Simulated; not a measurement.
**Redistribution: C2H4FI + C3H7I → C2H4I2 + C3H7F**

Species: C2H4FI (1-fluoro-2-iodoethane) `FCCI`, singlet; C3H7I `CC(C)I`, singlet; C2H4I2 (1,2-diiodoethane) `ICCI`, singlet; C3H7F (2-fluoropropane) `CC(C)F`, singlet. The partners trade F for I; both sit on C, so the bond types are kept.

Shapes, held fixed at every level: PBE0-D4/def2-TZVP. Flexible molecules stand in one conformer, not always the lowest. Programs: an electronic-structure code. The zero-point and thermal change to 298 K, harmonic and unscaled (PBE0-D4/def2-TZVP), is -1.0 kJ/mol.

```tsv
level	kind	ΔH(298 K) (kJ/mol)	less CCSD(T)/def2-TZVPP
r2SCAN-D4/def2-TZVPP	meta-GGA	-20.6	-4.4
BHLYP-D4/def2-TZVPP	global hybrid	-19.2	-3.0
PBE0-D4/def2-TZVPP	global hybrid	-18.8	-2.6
r2SCAN0-D4/def2-TZVPP	global hybrid	-19.8	-3.6
wB97X-V/def2-TZVPP	range-separated hybrid	-17.3	-1.1
CCSD(T)/def2-SVP	coupled cluster or CI	-16.6	-0.4
CCSD/def2-TZVPP	coupled cluster or CI	-16.6	-0.4
CCSD(T)/def2-TZVPP	coupled cluster or CI	-16.2	0.0
```

The highest level, CCSD(T)/def2-TZVPP, gives ΔH(298 K) = -16.2 kJ/mol; the levels span -20.6 to -16.2. The column of differences is taken from that level and isn't an error. No measured value is set beside it here. For atoms past krypton def2 sets carry core potentials with scalar relativity. Outer-core shells of I are correlated in most correlated rows, in sets that cover them unevenly.

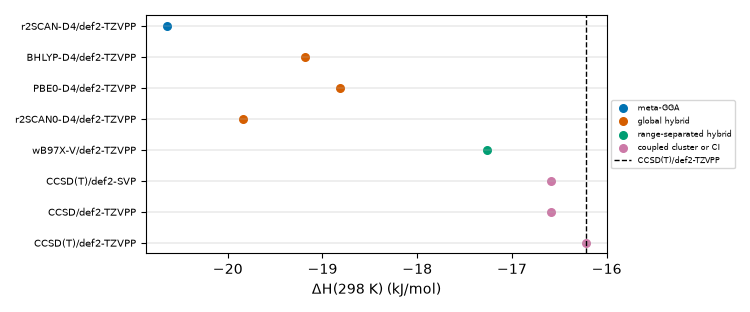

The values of the table, level by level.

Run times: 32 timed runs behind this (inputs of 8 to 11 atoms) took 1.7 s to 2.6 min of wall time each (median 4.1 s), on 2 to 4 threads of Arm Neoverse V2 or Intel Xeon 6975P-C (where recorded). For example: PBE0-D4/def2-TZVPP single point (4 runs), 1.7 to 3.7 s each; PBE0-D4/def2-TZVP vibrational analysis (4 runs), 33 s to 2.1 min each. Each time covers all that its run computed. Some hosts were shared with other jobs. The program was a development build.
